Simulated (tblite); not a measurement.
```xyz
26
charge 0, multiplicity 1
C     3.3875    0.8306    0.3153
C     2.5466   -0.3861   -0.0493
C     1.0569   -0.1732    0.2138
C     0.2818   -1.4788    0.0724
C    -1.2232   -1.3915    0.3399
C    -2.0095   -0.6855   -0.7710
C    -2.2999    0.8010   -0.4994
C    -3.2895    0.9216    0.5455
N    -4.0500    1.0080    1.3949
C    -1.0650    1.6128   -0.0787
S     0.4488    1.1149   -0.9499
H     3.2973    1.0527    1.3767
H     4.4344    0.6445    0.0897
H     3.0616    1.7000   -0.2500
H     2.8808   -1.2467    0.5358
H     2.6861   -0.6247   -1.1060
H     0.9156    0.2423    1.2166
H     0.4435   -1.8754   -0.9331
H     0.7141   -2.1910    0.7818
H    -1.4085   -0.9051    1.3006
H    -1.5943   -2.4150    0.4261
H    -1.4577   -0.7596   -1.7101
H    -2.9701   -1.1865   -0.9123
H    -2.7204    1.2348   -1.4147
H    -1.2161    2.6691   -0.3007
H    -0.8718    1.5095    0.9894
```

What structure does this define?

The molecule is C₉H₁₅NS. As SMILES it reads `CC[C@@H]1CCC[C@@H](C#N)CS1`. Independent rings (smallest set): 1 of 7 members. Among its groups: nitrile, thioether. The point group is C1. Coordination: 8 C tetrahedral; 1 C linear; 1 S bent.

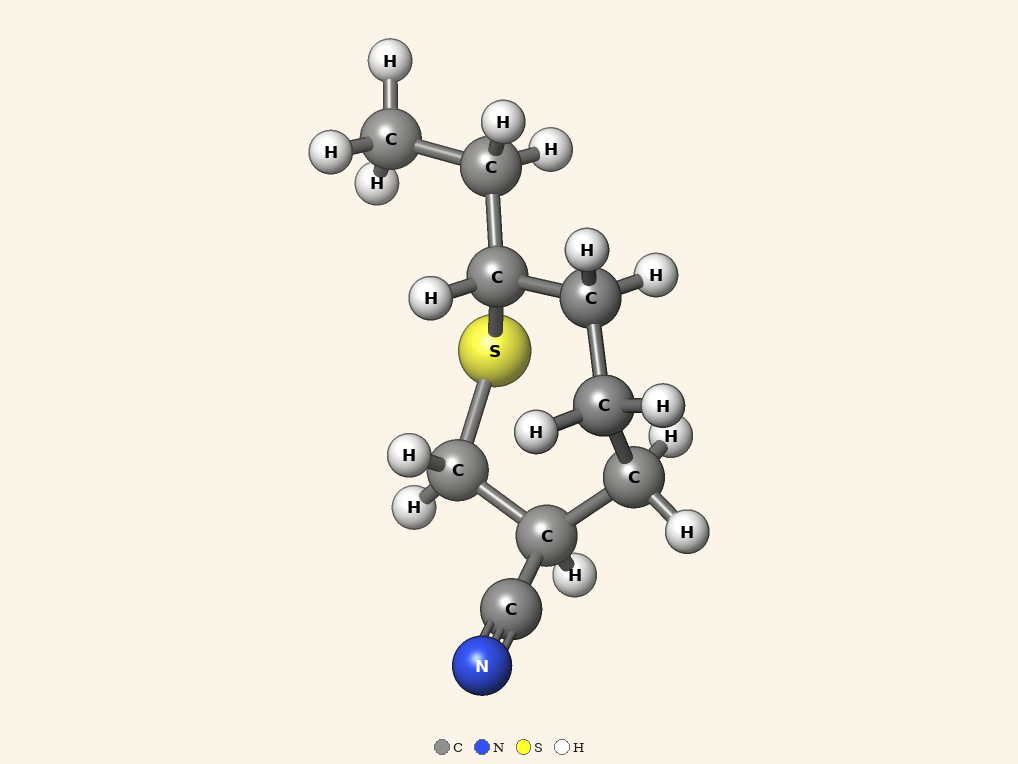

Simulated data, not a measurement (program: tblite).

The GFN2-xTB harmonic vibrations run behind this (26 atoms in its input) took 1.7 s of wall time on 2 threads of AMD EPYC 7B13, with a peak memory of 0.18 GiB. The host was shared, so the time is rough.
